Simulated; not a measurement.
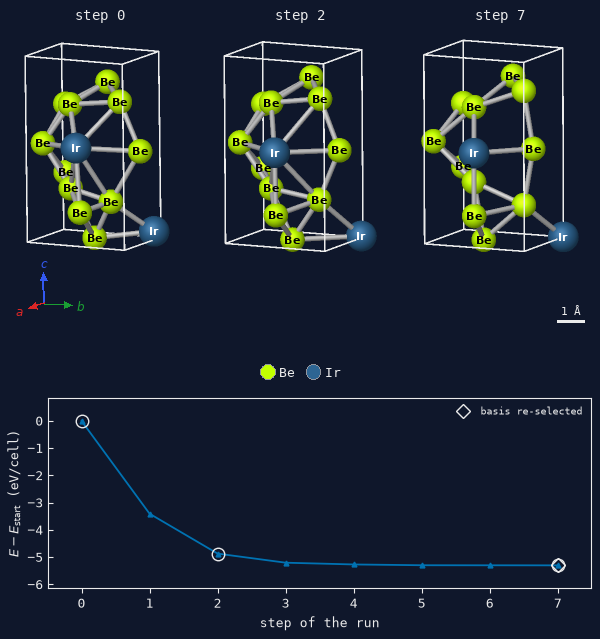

Frames of a relaxation of crystalline Be5Ir (a generated structure, set up in P1) (coarse preliminary run), marked on the history of the run. The picture is a ball-and-stick view of the cell of the calculation, seen slightly off an axis.

Method: DFT PBE, scalar-relativistic, plane waves, PAW. Set-up: plane-wave cutoff 420 eV; k-point mesh 6 × 6 × 4; occupations gaussian; smearing width 0.2 eV; no spin polarisation; cell and atoms relaxed; force threshold 0.025 eV/Å; at most 60 steps.

> Describe the path.

After 6 accepted moves (7 points after the start) the energy has fallen by 5.303 eV per cell of the calculation. The largest force component goes from 6.9 to 0.0061 eV/Å. The pressure goes from 24.70 to −0.04 GPa. At 1 point the geometry stayed and the basis and grid were re-selected for the new cell (energy shift of 2.0 meV per cell of the calculation at most each time). The largest move relative to the cell is that of a Be atom, 0.50 Å roughly along [−1 3 0]. Largest moves by element: Be 0.50 Å, Ir 0.46 Å. The volume changes by +6.0 %, with a 3.432 → 3.528 Å (+2.8 %), b 4.123 → 4.189 Å (+1.6 %), c 7.204 → 7.303 Å (+1.4 %), α 90.2° → 90.0°, β 88.3° → 90.0°, γ 87.6° → 90.0°. Near-neighbour distances that change, for instance: Be–Ir 2.283 → 3.075 Å, Be–Ir 2.460 → 3.110 Å, Be–Ir 3.064 → 2.428 Å, Be–Ir 2.442 → 3.076 Å. Near contacts open, among them: Be–Ir (2.28 → 3.08 Å). Within 0.06 Å the space group is P1 at the start and P-62m at the end; at a tighter tolerance it can be lower. The run took 3.5 min on 1 thread of Intel(R) Xeon(R) CPU @ 2.80GHz (Skylake/Cascade Lake) (shared host), peak memory 0.59 GiB. Energy changes below include the shifts from bases selected anew. From step 0 to 2: an Ir atom moves most (0.36 Å), volume +2.8 %, energy −4.872 eV per cell of the calculation. From step 2 to 7: a Be atom moves most (0.33 Å), volume +3.2 %, energy −0.430 eV per cell of the calculation.

```tsv
step	E − E(0), meV/atom	largest force component, eV/Å	pressure, GPa	volume, Å³/atom	note
0	0.00	6.9057	24.70	8.482	
1	-283.97	3.4422	11.55	8.584	
2	-406.02	0.8835	2.91	8.716	
3	-433.78	0.2233	2.08	8.793	
4	-439.16	0.1547	1.53	8.983	
5	-441.56	0.0424	0.49	8.981	
6	-441.72	0.0061	-0.06	8.992	
7	-441.89	0.0061	-0.04	8.992	same geometry, new basis
```
